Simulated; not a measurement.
# What passes: linear B chain; one atom moved sideways, not relaxed

The transmission of a linear B chain; one atom moved sideways, not relaxed, at zero bias (PBE). The grey steps count the channels that the perfect lead has open at each energy, the most that could pass. Both spins are treated alike.

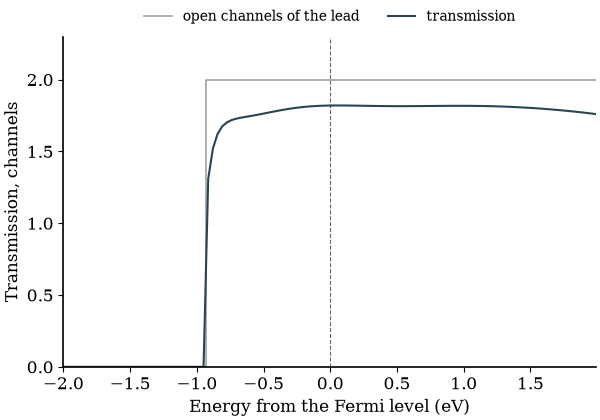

At the Fermi level the lead offers two channels for each spin, of which 1.82 get through. That makes a conductance of 1.82 G₀ (G₀ = 2e²/h). The leads are straight, evenly spaced chains, which a free chain of such atoms needn't be.

Unless a measurement is named, the values are calculated.

Cost of the run (SCF, transmission and DOS, PBE, B, 16 atoms, k-mesh 1×1×5, cutoff 420 eV): 16 s of wall time on 4 threads of AMD EPYC 9R14 (Zen 4), shared host.
